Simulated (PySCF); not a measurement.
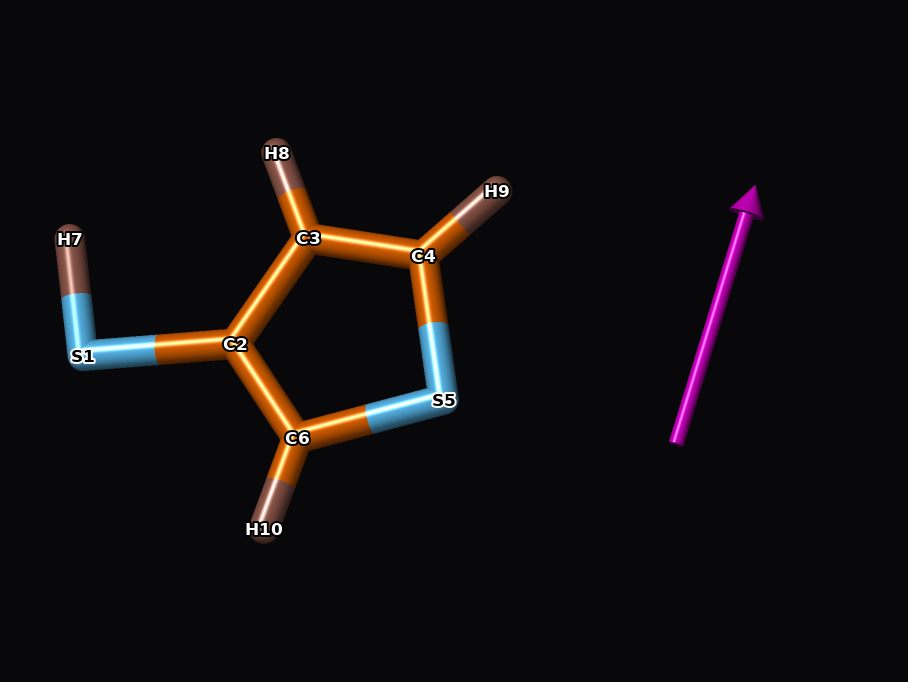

The arrow beside the molecule shows the direction of the dipole moment, from the negative to the positive end (its length means nothing). The computed structure is the end point of a PBE0-D3(BJ)/def2-SVP optimisation. No frequency run is at hand to confirm it as a minimum. Method: WP04/pcSseg-1 in chloroform (IEF-PCM) (PySCF 2.14.0).

> How large is the dipole moment?

1.58 D; it points from the side of H10 to the side of H9 (the outermost atoms at the two ends).

Time and hardware: the WP04/pcSseg-1 NMR shielding run behind this (10 atoms in its input) took 8.2 s of wall time on one thread of Arm Neoverse V2, with a peak memory of 0.74 GiB. The host was shared, so the time is rough.
